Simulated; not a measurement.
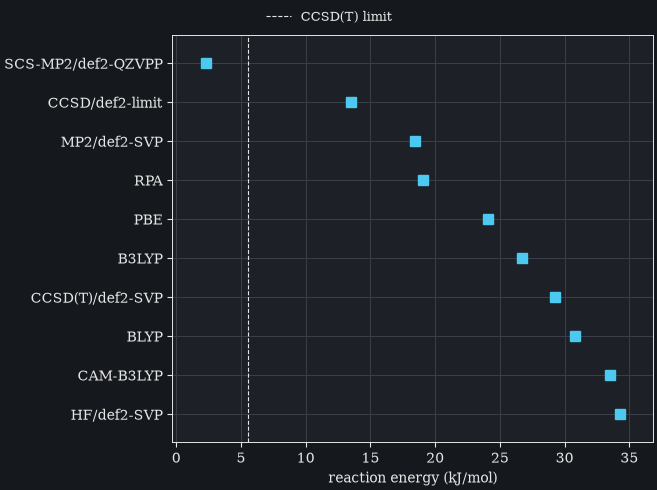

Electronic reaction energy of TiBrCl₂F ([F][Ti]([Cl])([Cl])[Br]) + HCl (Cl) → TiBrCl₃ ([Cl][Ti]([Cl])([Cl])[Br]) + HF (F) (SMILES in brackets) at several levels (functionals in def2-TZVPP unless a basis is named), isolated molecules at PBE0-D4 triple-zeta geometries, minima by their frequencies, no zero-point or thermal terms. The line is frozen-core CCSD(T) at the basis limit (MP2 extrapolated from triple and quadruple zeta, plus CCSD(T) less MP2 in a smaller set). RPA holds a correlation term that converges slowly with the basis, so part of the distance to the limit is basis error. The distance of SCS-MP2/def2-QZVPP, MP2/def2-SVP, CCSD(T)/def2-SVP and HF/def2-SVP to the limit includes basis error. The limit lies 8.5 kJ/mol from CCSD(T)/def2-TZVPP, so the line itself is uncertain by a part of that.

Q: What range do the values span, the line included?

A: From 2.3 kJ/mol (SCS-MP2/def2-QZVPP) to 34.3 kJ/mol (HF/def2-SVP).

Q: Which level comes closest to the line (CCSD(T) limit), and which misses most?

A: Closest SCS-MP2/def2-QZVPP (2.3 kJ/mol), against 5.6 kJ/mol; farthest HF/def2-SVP (34.3 kJ/mol).

Caveats: no scalar relativity up to krypton; outer-core shells are correlated without core-valence functions, which makes the correlated values less sure.
